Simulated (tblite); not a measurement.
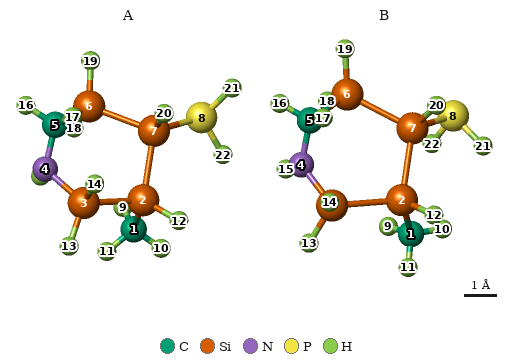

Two geometries of C$_{2}$H$_{14}$NPSi$_{4}$, drawn at one scale. One is the start of a relaxation, the other its converged end. Style: ball-and-stick. Shown at a tilt.

The calculation used GFN2-xTB geometry optimisation, gas phase in tblite. 

**Which of the two is the end point?**

Structure B is the relaxed one. After 233 geometry steps the energy has fallen by 146.7 kJ/mol. The largest move after the best rigid fit is that of H21, 1.93 Å. Largest moves by element: H 1.93 Å, C 0.75 Å, Si 0.44 Å, P 0.35 Å, N 0.16 Å. Near-neighbour distances that change, for instance: Si2–Si7 2.242 → 2.374 Å, P8–H21 1.469 → 1.380 Å, Si2–Si3 2.254 → 2.339 Å, Si7–P8 2.177 → 2.255 Å. Among the angles between lasting bonds that change: Si7–P8–H22 114.3° → 95.0°, H21–P8–H22 110.3° → 92.2°, P8–Si7–H20 114.0° → 100.6°. Among other motions, torsion angles change about C1–Si2 by about 45°, Si2–Si7 by about 30°, Si2–Si3 by about 30°. The run took 3.5 s on 1 thread of Arm Neoverse V1, on a shared host.
